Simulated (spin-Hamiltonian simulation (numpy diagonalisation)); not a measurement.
# Energy levels of Mn²⁺ in a magnetic field

Levels of a spin Hamiltonian for Mn²⁺ with the field along z. Spin S = 5/2; g = 2.0120; D = 832 MHz; E = 249 MHz; a cubic term a = 30.4 MHz.

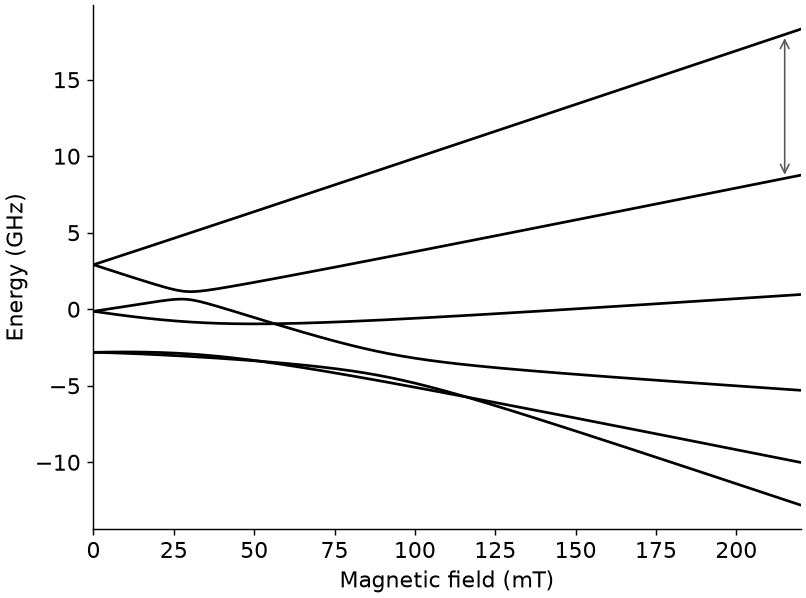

The diagram has 6 levels: 2S + 1 = 6 for the electron spin; the nucleus is left out. At zero field they fall into three groups between 0 and 5720 MHz above the lowest. The splitting is the zero-field splitting of the electron spin. The arrow marks the allowed transition at 9.4 GHz, at 215.1 mT. Several levels cross or nearly cross as the Zeeman energy overtakes the zero-field splitting.

Unless a measurement is named, the values are calculated.
